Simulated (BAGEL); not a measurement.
# [B2PH6]− (SMILES BP[BH3-]) at 3 levels

Wanted: a comparison of 3 runs (HF/STO-3G, HF/3-21G, HF/def2-SVPD) of [B2PH6]−. 

Program for the calculation: BAGEL 1.2.2.

## (1) The molecule

[B2PH6]−: 9 atoms, total charge -1, spin state singlet. As SMILES, `BP[BH3-]`. The B3–H7 distance was set to 1.801 Å, away from the relaxed value. At this shape a bond of the SMILES string is far longer than usual.

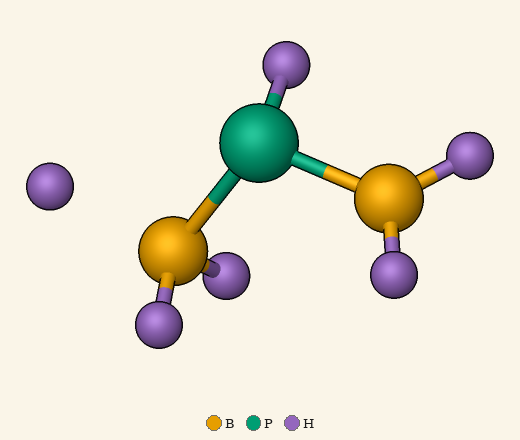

The structure, seen from a chosen angle (boron amber, phosphorus teal, hydrogen purple).

## (2) A single-point energy at HF/STO-3G (density fitting with qzvpp-jkfit) (run 1)

Contents of job.json:

```json
{ "bagel" : [

{
  "title" : "molecule",
  "basis" : "sto-3g",
  "df_basis" : "qzvpp-jkfit",
  "angstrom" : "true",
  "geometry" : [
    { "atom" : "B", "xyz" : [      -1.614660,       1.003233,      -1.142123 ] },
    { "atom" : "P", "xyz" : [       0.087100,       0.621643,      -0.661863 ] },
    { "atom" : "B", "xyz" : [       0.097230,      -1.012427,       0.529277 ] },
    { "atom" : "H", "xyz" : [      -2.214180,       0.223483,      -1.799193 ] },
    { "atom" : "H", "xyz" : [      -2.111580,       2.060403,      -0.946763 ] },
    { "atom" : "H", "xyz" : [       0.369150,       1.679863,       0.193047 ] },
    { "atom" : "H", "xyz" : [       1.796500,      -1.247810,       1.078930 ] },
    { "atom" : "H", "xyz" : [      -0.288930,      -1.916177,      -0.163763 ] },
    { "atom" : "H", "xyz" : [      -0.652150,      -0.784507,       1.446657 ] }
  ]
},

{
  "title" : "hf",
  "charge" : -1
},

{
  "title" : "print",
  "file" : "orbitals.molden",
  "orbitals" : "true"
}

]}
```

The run is started by

```sh
$ BAGEL_NUM_THREADS=1 BAGEL job.json > job.out
```

Output:

```text
* using 1 threads per process

  ===============================================================
  ===============================================================

  *** Geometry ***

  { "atom" : "B", "xyz" : [     -3.051265,      1.895836,     -2.158300 ] },
  { "atom" : "P", "xyz" : [      0.164595,      1.174735,     -1.250740 ] },
  { "atom" : "B", "xyz" : [      0.183738,     -1.913210,      1.000189 ] },
[... 5 lines of this table left out ...]
  { "atom" : "H", "xyz" : [     -1.232385,     -1.482503,      2.733786 ] },

  Number of auxiliary basis functions:      386

  Since a DF basis is specified, we compute 2- and 3-index integrals:
    o Being stored without compression. Storage requirement is 0.002 GB

  Number of basis functions:       25
  Number of electrons      :       31

    * METHOD: MOLECULE                             0.49

  *** RHF ***

  === Nuclear Repulsion ===
    84.6488005344

      * DIIS with orbital gradients will be used.

  === RHF iteration (sto-3g) ===
      0       -388.88421723          0.01253437           0.03
      1       -388.92803935          0.00345573           0.03
      2       -388.93149252          0.00105769           0.02
[... 8 lines of this table left out ...]
     11       -388.93179391          0.00000001           0.04
    * SCF iteration converged.

    * Permanent dipole moment:
           (    0.737097,    -1.479769,     1.087382) a.u.

    * METHOD: HF                                   0.75

    * METHOD: PRINT                                0.01

  ===============================================================
```

It took 2.4 s on 1 thread of Intel Xeon at 2.50GHz (Skylake/Cascade Lake), shared host.

## (3) A single-point energy at HF/3-21G (density fitting with qzvpp-jkfit) (run 2)

Contents of job.json:

```json
{ "bagel" : [

{
  "title" : "molecule",
  "basis" : "3-21g",
  "df_basis" : "qzvpp-jkfit",
  "angstrom" : true,
  "geometry" : [
    { "atom" : "B", "xyz" : [   -1.614660,    1.003233,   -1.142123 ] },
    { "atom" : "P", "xyz" : [    0.087100,    0.621643,   -0.661863 ] },
    { "atom" : "B", "xyz" : [    0.097230,   -1.012427,    0.529277 ] },
    { "atom" : "H", "xyz" : [   -2.214180,    0.223483,   -1.799193 ] },
    { "atom" : "H", "xyz" : [   -2.111580,    2.060403,   -0.946763 ] },
    { "atom" : "H", "xyz" : [    0.369150,    1.679863,    0.193047 ] },
    { "atom" : "H", "xyz" : [    1.796500,   -1.247810,    1.078930 ] },
    { "atom" : "H", "xyz" : [   -0.288930,   -1.916177,   -0.163763 ] },
    { "atom" : "H", "xyz" : [   -0.652150,   -0.784507,    1.446657 ] }
  ]
},
{
  "title" : "hf",
  "charge" : -1
},
{
  "title" : "print",
  "file" : "orbitals.molden",
  "orbitals" : true
}

]}
```

The run is started by

```sh
$ BAGEL_NUM_THREADS=1 BAGEL job.json > job.out
```

Output:

```text
* using 1 threads per process

  ===============================================================
  ===============================================================

  *** Geometry ***

  { "atom" : "B", "xyz" : [     -3.051265,      1.895836,     -2.158300 ] },
  { "atom" : "P", "xyz" : [      0.164595,      1.174735,     -1.250740 ] },
  { "atom" : "B", "xyz" : [      0.183738,     -1.913210,      1.000189 ] },
[... 5 lines of this table left out ...]
  { "atom" : "H", "xyz" : [     -1.232385,     -1.482503,      2.733786 ] },

  Number of auxiliary basis functions:      386

  Since a DF basis is specified, we compute 2- and 3-index integrals:
    o Being stored without compression. Storage requirement is 0.006 GB

  Number of basis functions:       43
  Number of electrons      :       31

    * METHOD: MOLECULE                             0.65

  *** RHF ***

  === Nuclear Repulsion ===
    84.6488005344

      * DIIS with orbital gradients will be used.

  === RHF iteration (3-21g) ===
      0       -391.43463599          0.01415561           0.09
      1       -391.47974949          0.00368794           0.13
      2       -391.48381003          0.00136916           0.07
[... 10 lines of this table left out ...]
     13       -391.48438091          0.00000000           0.13
    * SCF iteration converged.

    * Permanent dipole moment:
           (    1.009847,    -1.296636,     0.846537) a.u.

    * METHOD: HF                                   2.06

    * METHOD: PRINT                                0.02

  ===============================================================
```

Run time: 3.9 s. Hardware: 1 thread of Intel Xeon at 2.50GHz (Skylake/Cascade Lake), shared host.

## (4) The energy at HF/def2-SVPD (density fitting with qzvpp-jkfit) (run 3)

Contents of input.json:

```json
{ "bagel": [

{
  "title": "molecule",
  "basis": "def2-svpd.json",
  "df_basis": "qzvpp-jkfit",
  "angstrom": true,
  "geometry": [
    { "atom": "B", "xyz": [   -1.614660,    1.003233,   -1.142123 ] },
    { "atom": "P", "xyz": [    0.087100,    0.621643,   -0.661863 ] },
    { "atom": "B", "xyz": [    0.097230,   -1.012427,    0.529277 ] },
    { "atom": "H", "xyz": [   -2.214180,    0.223483,   -1.799193 ] },
    { "atom": "H", "xyz": [   -2.111580,    2.060403,   -0.946763 ] },
    { "atom": "H", "xyz": [    0.369150,    1.679863,    0.193047 ] },
    { "atom": "H", "xyz": [    1.796500,   -1.247810,    1.078930 ] },
    { "atom": "H", "xyz": [   -0.288930,   -1.916177,   -0.163763 ] },
    { "atom": "H", "xyz": [   -0.652150,   -0.784507,    1.446657 ] }
  ]
},
{ "title": "hf", "charge": -1 },
{ "title": "print", "file": "orbitals.molden", "orbitals": true }

]}
```

The basis set def2-SVPD is read from a file made from the Basis Set Exchange's data (not shown).

The run is started by

```sh
$ BAGEL_NUM_THREADS=1 BAGEL input.json > input.out
```

Output:

```text
* using 1 threads per process

  ===============================================================
  ===============================================================

  *** Geometry ***

  { "atom" : "B", "xyz" : [     -3.051265,      1.895836,     -2.158300 ] },
  { "atom" : "P", "xyz" : [      0.164595,      1.174735,     -1.250740 ] },
  { "atom" : "B", "xyz" : [      0.183738,     -1.913210,      1.000189 ] },
[... 5 lines of this table left out ...]
  { "atom" : "H", "xyz" : [     -1.232385,     -1.482503,      2.733786 ] },

  Number of auxiliary basis functions:      386

  Since a DF basis is specified, we compute 2- and 3-index integrals:
    o Being stored without compression. Storage requirement is 0.039 GB

  Number of basis functions:      112
  Number of electrons      :       31

    * METHOD: MOLECULE                             1.39

  *** RHF ***

  === Nuclear Repulsion ===
    84.6488005344

      * DIIS with orbital gradients will be used.

  === RHF iteration (def2-svpd.json) ===
      0       -393.27175331          0.01305693           0.46
      1       -393.37600924          0.00530120           0.24
      2       -393.39203794          0.00138777           0.16
[... 11 lines of this table left out ...]
     14       -393.39422753          0.00000001           0.22
    * SCF iteration converged.

    * Permanent dipole moment:
           (    1.152896,    -1.390401,     0.918374) a.u.

    * METHOD: HF                                   4.60

    * METHOD: PRINT                                0.05

  ===============================================================
```

It took 7.2 s on 1 thread of Intel Xeon at 2.50GHz (Skylake/Cascade Lake), shared host.

## (5) All runs side by side

| run | level | energy (Eh) | HOMO energy (eV) | LUMO energy (eV) | HOMO–LUMO gap (eV) | wall time |
| --- | --- | --- | --- | --- | --- | --- |
| 1 | HF/STO-3G (density fitting with qzvpp-jkfit) | -388.931794 | -0.50 | 12.24 | 12.74 | 2.4 s |
| 2 | HF/3-21G (density fitting with qzvpp-jkfit) | -391.484381 | -3.71 | 6.85 | 10.56 | 3.9 s |
| 3 | HF/def2-SVPD (density fitting with qzvpp-jkfit) | -393.394228 | -3.97 | 5.34 | 9.31 | 7.2 s |

## (6) What came out

| quantity | value |
| --- | --- |
| run 3: total energy | -393.39423 Eh |
| run 3: HOMO energy | -3.97 eV |
| run 3: LUMO energy | 5.34 eV |
| run 3: HOMO–LUMO gap (to an unbound level, set by the basis) | 9.31 eV |

In words: The HOMO–LUMO gap runs from 9.31 eV (HF/def2-SVPD) to 12.74 eV (HF/STO-3G). The empty levels of an anion lie above zero and hang on the basis. In run 1 the basis is minimal, so the values are rough. All runs together took 14 s, the longest 7.2 s.
